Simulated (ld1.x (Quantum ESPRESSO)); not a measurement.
# How the rcutus of the d waves shapes an ultrasoft potential for Rb

Aim: generate and test one potential in full, then change the rcutus of the d waves and see what happens to hardness, ghosts and transferability.

The numbers are computed with ld1.x (Quantum ESPRESSO) 7.5 (PBE, scalar-relativistic, spin-unpolarised reference atom).

7 further runs of the same task are left out: 4 that didn't finish, 3 set aside as unsound or not needed.

## Step 1: The design

The settings as typed:

```json
{
  "element": "rubidium (Rb, Z = 37)",
  "type": "ultrasoft",
  "frozen core": "[Ar] 3d10",
  "valence charge": "9",
  "reference configuration": "4s2 4p6 5s1 5p0",
  "partial waves": "4s (bound): rcut 2.00, rcutus 2.65 bohr; 5s (bound): rcut 2.00, rcutus 2.65 bohr; 4p (bound): rcut 2.35, rcutus 2.55 bohr; 5p (bound, empty): rcut 2.35, rcutus 2.55 bohr; 4d channel at -0.1 Ry: rcut 2.05, rcutus 2.60 bohr; 4d channel at 0.6 Ry: rcut 2.05, rcutus 2.60 bohr; 4f channel at 0.2 Ry: rcut 1.90, rcutus 2.60 bohr",
  "local potential": "all-electron potential smoothed inside 1.90 bohr (lloc = -2)",
  "core correction": "Bessel-smoothed model core, default radius (core density twice the valence density)",
  "augmentation charge": "PSQ, inside the norm-conserving radii"
}
```

An earlier all-electron run gives the scale for the radii.

All-electron outer shells of the reference configuration (PBE, scalar-relativistic, ld1.x):

```
shell  level (eV)  outermost node (bohr)  outermost maximum (bohr)
   3p     -224.88                   0.19                      0.44
   3d     -103.96                      –                      0.39
   4s      -31.89                   0.62                      1.25
   4p      -15.96                   0.64                      1.42
   5s       -2.23                   1.79                      4.38
   5p       -0.75                   2.21                      6.21
```

## Step 2: The first potential

Contents of Rb.in:

```
 &input
   title='Rb', zed=37., rel=1, dft='PBE', iswitch=3,
   config='[Kr] 4d-2 4f-2 5s1 5p0',
   nld=4, rlderiv=2.90, eminld=-4.0, emaxld=5.0, deld=0.02
 /
 &inputp
   pseudotype=3, tm=.true., lloc=-2, rcloc=1.90,
   nlcc=.true., new_core_ps=.true.,
   which_augfun='PSQ', rmatch_augfun_nc=.true.,
   file_pseudopw='Rb.UPF', file_wfcaegen='ae.wfc', file_wfcncgen='nc.wfc', file_beta='beta', file_chi='chi', file_wfcusgen='us.wfc'
 /
7
4S  1  0   2.00   0.00  2.00  2.65  0.0
5S  2  0   1.00   0.00  2.00  2.65  0.0
4P  2  1   6.00   0.00  2.35  2.55  0.0
5P  3  1   0.00   0.00  2.35  2.55  0.0
4D  3  2  -2.00  -0.10  2.05  2.60  0.0
4D  3  2  -2.00   0.60  2.05  2.60  0.0
4F  4  3  -2.00   0.20  1.90  2.60  0.0
 &test
   configts(1)='4s2 4p6 5s1 5p0'
 /
```

Started as:

```
$ ld1.x < Rb.in > Rb.out
```

Output in Rb.out (without the banner and most projector matrices):

```text
     Program LD1 v.7.5

     !!!!!!!!!!!!!!!!!!! WARNING !!!!!!!!!!!!!!!!!!!!!!!
     Message from routine ld1_readin:
     US requires at least two energies per channel 4F
     !!!!!!!!!!!!!!!!!!!!!!!!!!!!!!!!!!!!!!!!!!!!!!!!!!!
     --------------------------- All-electron run ----------------------------

     Rb
     scalar relativistic calculation

     atomic number is 37.00
     dft =PBE   lsd =0 sic =0 latt =0  beta=0.20 tr2=1.0E-14
     Exchange-correlation= PBE
                           (   1   4   3   4   0   0   0)
     mesh =1219 r(mesh) = 100.89517 a.u. xmin = -7.00 dx = 0.01250
     1 Ry =  13.60569312 eV, c = 137.03599908

     n l     nl                  e(Ry)          e(Ha)          e(eV)
     1 0     1S 1( 2.00)     -1104.9653      -552.4827    -15033.8190
     2 0     2S 1( 2.00)      -147.6027       -73.8014     -2008.2376
     2 1     2P 1( 6.00)      -130.8456       -65.4228     -1780.2446
     3 0     3S 1( 2.00)       -21.9027       -10.9513      -298.0010
     3 1     3P 1( 6.00)       -16.5281        -8.2640      -224.8757
     4 0     4S 1( 2.00)        -2.3441        -1.1720       -31.8931
     4 1     4P 1( 6.00)        -1.1733        -0.5867       -15.9639
     3 2     3D 1(10.00)        -7.6412        -3.8206      -103.9637
     5 0     5S 1( 1.00)        -0.1640        -0.0820        -2.2314
     5 1     5P 1( 0.00)        -0.0550        -0.0275        -0.7488

     final scf error:  3.4E-15 reached in  35 iterations

     Etot =   -5962.397269 Ry,   -2981.198635 Ha,  -81122.547526 eV

     Ekin =    6106.474080 Ry,    3053.237040 Ha,   83082.812402 eV
     Encl =  -14369.272565 Ry,   -7184.636283 Ha, -195503.912926 eV
     Eh   =    2501.730071 Ry,    1250.865036 Ha,   34037.771627 eV
     Exc  =    -201.328856 Ry,    -100.664428 Ha,   -2739.218628 eV

     normalization and overlap integrals

     s(1S/1S) =  1.000000  <r> =   0.0403  <r2> =    0.0022  r(max) =   0.0264
     s(2S/2S) =  1.000000  <r> =   0.1778  <r2> =    0.0373  r(max) =   0.1498
     s(2P/2P) =  1.000000  <r> =   0.1551  <r2> =    0.0294  r(max) =   0.1196
     s(3S/3S) =  1.000000  <r> =   0.5106  <r2> =    0.2994  r(max) =   0.4500
     s(3P/3P) =  1.000000  <r> =   0.5188  <r2> =    0.3145  r(max) =   0.4444
     s(4S/4S) =  1.000000  <r> =   1.4556  <r2> =    2.4173  r(max) =   1.2543
     s(4P/4P) =  1.000000  <r> =   1.7265  <r2> =    3.4651  r(max) =   1.4213
     s(3D/3D) =  1.000000  <r> =   0.5253  <r2> =    0.3382  r(max) =   0.3922
     s(5S/5S) =  1.000000  <r> =   5.2464  <r2> =   31.6785  r(max) =   4.3780
     s(5P/5P) =  1.000000  <r> =   7.6044  <r2> =   66.9191  r(max) =   6.2126

     ------------------------ End of All-electron run ------------------------

     --------------------- Generating US pseudopotential ---------------------

      Generating local potential from pseudized AE potential:
      Matching radius rcloc =   1.9000
      Enforcing V''(0)=0 (lloc=-2)

      Local pseudo, rcloc= 1.895 Estimated cut-off energy=     8.76 Ry

      Computing core charge for nlcc:

       r > 0.93 : true rho core
      Core charge pseudized with two Bessel functions
      Integrated core pseudo-charge :  13.45
      Wfc-us  4S rcutus= 2.622  Estimated cut-off energy=     8.09 Ry
      Wfc-us  5S rcutus= 2.622  Estimated cut-off energy=    16.59 Ry
      Wfc-us  4P rcutus= 2.558  Estimated cut-off energy=    12.73 Ry
      Wfc-us  5P rcutus= 2.558  Estimated cut-off energy=    22.70 Ry
      Wfc-us  4D rcutus= 2.622  Estimated cut-off energy=    15.66 Ry
      Wfc-us  4D rcutus= 2.622  Estimated cut-off energy=    17.34 Ry
      Wfc-us  4F rcutus= 2.622  Estimated cut-off energy=    20.40 Ry

     Q pseudized with Bessel functions
     Expected ecutrho=     163.3090 due to l1=  2   l2=  3

     ------------------- End of pseudopotential generation -------------------

     [... the all-electron block is printed once more ...]


     Computing logarithmic derivative in   2.91640
     Computing logarithmic derivative in   2.91640
     Computing the partial wave expansion
     R is outside the sphere for l=    0 j= 0.00
     R is outside the sphere for l=    0 j= 0.00
     R is outside the sphere for l=    1 j= 0.00
     R is outside the sphere for l=    1 j= 0.00
     R is outside the sphere for l=    2 j= 0.00
     R is outside the sphere for l=    2 j= 0.00
     R is outside the sphere for l=    3 j= 0.00

     ---------------------- Testing the pseudopotential ----------------------

     Rb
     scalar relativistic calculation

     atomic number is 37.00   valence charge is  9.00
     dft =PBE   lsd =0 sic =0 latt =0  beta=0.20 tr2=1.0E-14
     mesh =1219 r(mesh) = 100.89517 xmin = -7.00 dx = 0.01250

     n l     nl             e AE (Ry)        e PS (Ry)    De AE-PS (Ry)
     1 0     4S   1( 2.00)       -2.34410       -2.34409       -0.00001
     2 1     4P   1( 6.00)       -1.17332       -1.17331       -0.00001
     2 0     5S   1( 1.00)       -0.16400       -0.16400       -0.00000
     3 1     5P   1( 0.00)       -0.05503       -0.05503       -0.00000

     eps = 1.2E-15  iter =  4

     Etot =   -5962.397269 Ry,   -2981.198635 Ha,  -81122.547526 eV
     Etotps =   -87.728837 Ry,     -43.864418 Ha,   -1193.611630 eV

     Ekin =      12.926926 Ry,       6.463463 Ha,     175.879793 eV
     Encl =     -92.798057 Ry,     -46.399028 Ha,   -1262.581880 eV
     Ehrt =      39.076400 Ry,      19.538200 Ha,     531.661504 eV
     Ecxc =     -47.907516 Ry,     -23.953758 Ha,    -651.814955 eV
     (Ecc =     -38.449126 Ry,     -19.224563 Ha,    -523.127004 eV)
     Epseu=       0.973409 Ry,       0.486705 Ha,      13.243908 eV

     ---------------------- End of pseudopotential test ----------------------
```

Run time: 1.9 s. Hardware: 1 thread, shared host. This counts the later configuration tests of the new file too.

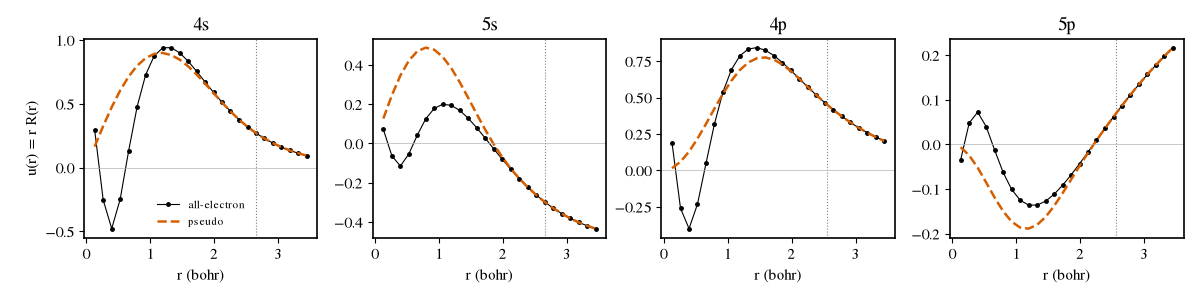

All-electron and pseudo partial waves (4s, 5s, 4p, 5p), with the matching radii dotted. The curves join 26 sampled radii, too few to resolve the innermost nodes.

## Step 3: Transferability test

Contents of Rb.test.in:

```
 &input
   title='Rb', zed=37., rel=1, dft='PBE', iswitch=2,
   config='[Kr] 4d-2 4f-2 5s1 5p0'
 /
 &test
   file_pseudo='Rb.UPF', nconf=6,
   configts(1)='4s2 4p6 5s1 5p0',
   configts(2)='4s2 4p6 5s0 5p0',
   configts(3)='4s2 4p6 5s0.5 5p0',
   configts(4)='4s2 4p6 5s0 5p1',
   configts(5)='4s1 4p6 5s1 5p0',
   configts(6)='4s2 4p5 5s1 5p0'
 /
```

Started as:

```
$ ld1.x < Rb.test.in > Rb.test.out
```

Rb.test.out, the pseudopotential blocks, each with the warnings that came before it:

```text
     ---------------------- Testing the pseudopotential ----------------------

     Rb
     scalar relativistic calculation

     atomic number is 37.00   valence charge is  9.00
     dft =PBE   lsd =0 sic =0 latt =0  beta=0.20 tr2=1.0E-14
     mesh =1219 r(mesh) = 100.89517 xmin = -7.00 dx = 0.01250

     n l     nl             e AE (Ry)        e PS (Ry)    De AE-PS (Ry)
     1 0     4S   1( 2.00)       -2.34410       -2.34409       -0.00001
     2 1     4P   1( 6.00)       -1.17332       -1.17331       -0.00001
     2 0     5S   1( 1.00)       -0.16400       -0.16400       -0.00000
     3 1     5P   1( 0.00)       -0.05503       -0.05503       -0.00000

     eps = 1.1E-15  iter =  4

     Etot =   -5962.397269 Ry,   -2981.198635 Ha,  -81122.547526 eV
     Etotps =   -87.728837 Ry,     -43.864418 Ha,   -1193.611630 eV

     Ekin =      12.926926 Ry,       6.463463 Ha,     175.879793 eV
     Encl =     -92.798057 Ry,     -46.399028 Ha,   -1262.581880 eV
     Ehrt =      39.076400 Ry,      19.538200 Ha,     531.661504 eV
     Ecxc =     -47.907516 Ry,     -23.953758 Ha,    -651.814955 eV
     (Ecc =     -38.449126 Ry,     -19.224563 Ha,    -523.127004 eV)
     Epseu=       0.973409 Ry,       0.486705 Ha,      13.243908 eV

     ---------------------- End of pseudopotential test ----------------------

     ---------------------- Testing the pseudopotential ----------------------

     Rb
     [...]
     n l     nl             e AE (Ry)        e PS (Ry)    De AE-PS (Ry)
     1 0     4S   1( 2.00)       -2.76580       -2.76615        0.00035
     2 1     4P   1( 6.00)       -1.59127       -1.59146        0.00018
     2 0     5S   1( 0.00)       -0.44447       -0.44457        0.00010
     3 1     5P   1( 0.00)       -0.26435       -0.26436        0.00001

     eps = 9.7E-15  iter =  7

     Etot =   -5962.091956 Ry,   -2981.045978 Ha,  -81118.393519 eV
     Etotps =   -87.423492 Ry,     -43.711746 Ha,   -1189.457200 eV
     dEtot_ae =       0.305314 Ry
     dEtot_ps =       0.305345 Ry,   Delta E=      -0.000031 Ry

     [...]
     ---------------------- End of pseudopotential test ----------------------

     ---------------------- Testing the pseudopotential ----------------------

     Rb
     [...]
     n l     nl             e AE (Ry)        e PS (Ry)    De AE-PS (Ry)
     1 0     4S   1( 2.00)       -2.53975       -2.53982        0.00007
     2 1     4P   1( 6.00)       -1.36772       -1.36775        0.00003
     2 0     5S   1( 0.50)       -0.30291       -0.30293        0.00001
     3 1     5P   1( 0.00)       -0.16522       -0.16521       -0.00002

     eps = 2.0E-15  iter =  9

     Etot =   -5962.281266 Ry,   -2981.140633 Ha,  -81120.969215 eV
     Etotps =   -87.612826 Ry,     -43.806413 Ha,   -1192.033231 eV
     dEtot_ae =       0.116004 Ry
     dEtot_ps =       0.116010 Ry,   Delta E=      -0.000006 Ry

     [...]
     ---------------------- End of pseudopotential test ----------------------

     ---------------------- Testing the pseudopotential ----------------------

     Rb
     [...]
     n l     nl             e AE (Ry)        e PS (Ry)    De AE-PS (Ry)
     1 0     4S   1( 2.00)       -2.45002       -2.45108        0.00105
     2 1     4P   1( 6.00)       -1.27704       -1.27767        0.00063
     2 0     5S   1( 0.00)       -0.21400       -0.21412        0.00012
     3 1     5P   1( 1.00)       -0.09887       -0.09886       -0.00001

     eps = 1.3E-15  iter =  9

     Etot =   -5962.285541 Ry,   -2981.142770 Ha,  -81121.027377 eV
     Etotps =   -87.617056 Ry,     -43.808528 Ha,   -1192.090771 eV
     dEtot_ae =       0.111729 Ry
     dEtot_ps =       0.111781 Ry,   Delta E=      -0.000052 Ry

     [...]
     ---------------------- End of pseudopotential test ----------------------

     Warning: n=1, l=0 expected 0 nodes, found 1
     ---------------------- Testing the pseudopotential ----------------------

     Rb
     [...]
     n l     nl             e AE (Ry)        e PS (Ry)    De AE-PS (Ry)
     1 0     4S   1( 1.00)       -3.22487       -3.23146        0.00659  !
     2 1     4P   1( 6.00)       -2.00050       -2.00791        0.00741  !
     2 0     5S   1( 1.00)       -0.59803       -0.59944        0.00141
     3 1     5P   1( 0.00)       -0.39105       -0.38808       -0.00298

     eps = 3.2E-15  iter = 14

     Etot =   -5959.623811 Ry,   -2979.811905 Ha,  -81084.812698 eV
     Etotps =   -84.952743 Ry,     -42.476372 Ha,   -1155.840955 eV
     dEtot_ae =       2.773459 Ry
     dEtot_ps =       2.776093 Ry,   Delta E=      -0.002635 Ry

     [...]
     ---------------------- End of pseudopotential test ----------------------

     ---------------------- Testing the pseudopotential ----------------------

     Rb
     [...]
     n l     nl             e AE (Ry)        e PS (Ry)    De AE-PS (Ry)
     1 0     4S   1( 2.00)       -3.17097       -3.17716        0.00619  !
     2 1     4P   1( 5.00)       -1.95590       -1.96241        0.00651  !
     2 0     5S   1( 1.00)       -0.59325       -0.59391        0.00066
     3 1     5P   1( 0.00)       -0.38903       -0.38782       -0.00121

     eps = 2.1E-16  iter = 12

     Etot =   -5960.843514 Ry,   -2980.421757 Ha,  -81101.407602 eV
     Etotps =   -86.171838 Ry,     -43.085919 Ha,   -1172.427586 eV
     dEtot_ae =       1.553756 Ry
     dEtot_ps =       1.556998 Ry,   Delta E=      -0.003243 Ry

     [...]
     ---------------------- End of pseudopotential test ----------------------
```

Energies count from the reference configuration 4s2 4p6 5s1 5p0; the error is all-electron less pseudo. A star marks tests that logged a warning.

```csv
valence configuration,charge,ΔE all-electron (eV),error AE − PS (meV)
4s2 4p6 5s0 5p0,+1,4.154,-0.4
4s2 4p6 5s0.5 5p0,+0.5,1.578,-0.1
4s2 4p6 5s0 5p1,0,1.520,-0.7
4s1 4p6 5s1 5p0 *,+1,37.735,-36
4s2 4p5 5s1 5p0,+1,21.140,-44
```

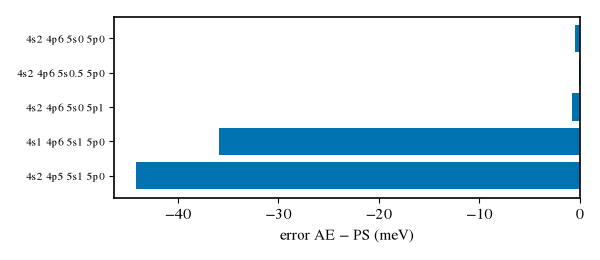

Error of the potential in each test configuration.

[end of part 1 of 2]
